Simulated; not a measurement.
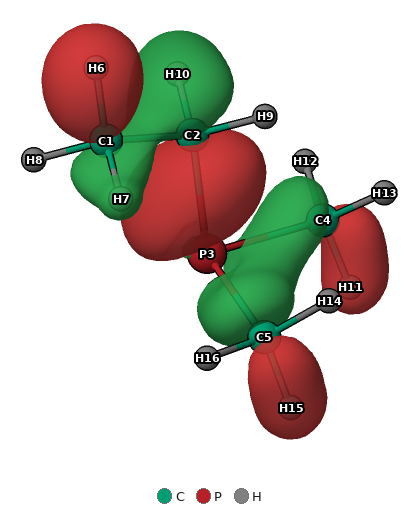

*C$_{4}$H$_{11}$P (SMILES CCP(C)C). The HOMO−1 at ±0.15 Å⁻³ᐟ² (green and red are the two phases), seen at an oblique angle.*

Geometry: PBE0-D4/def2-TZVP.

Computed with RKS PBE0-D4/def2-TZVPP.

```xyz
16

C     0.7285    1.2271   -1.6812
C     0.7561   -0.0460   -0.8500
P    -0.8871   -0.4618   -0.1159
C    -0.3915   -1.9109    0.9020
C    -0.9763    0.8122    1.2085
H     1.6960    1.4112   -2.1547
H     0.4943    2.1007   -1.0681
H    -0.0252    1.1662   -2.4700
H     1.5078    0.0247   -0.0545
H     1.0378   -0.8967   -1.4794
H    -1.2272   -2.2147    1.5358
H    -0.1499   -2.7512    0.2475
H     0.4736   -1.6968    1.5371
H    -0.0630    0.8489    1.8107
H    -1.8220    0.5914    1.8635
H    -1.1517    1.7957    0.7687
```

What is the character of this orbital?

It lies mainly on C2 (about 25 %), P3 (about 25 %), C1 (about 10 %), C5 (about 10 %), C4 (about 10 %) and H6 (about 5 %). Its energy is −8.65 eV.

Time and hardware: the PBE0-D4/def2-TZVPP single point behind this (16 atoms in its input) took 3.9 s of wall time on 4 threads of Arm Neoverse V2. Command: `dft run in.yaml --threads 4 --pin off --events-out ev --progress --plain --max-ram 11315MiB`. The host was shared, so the time is rough. The program was a development build.
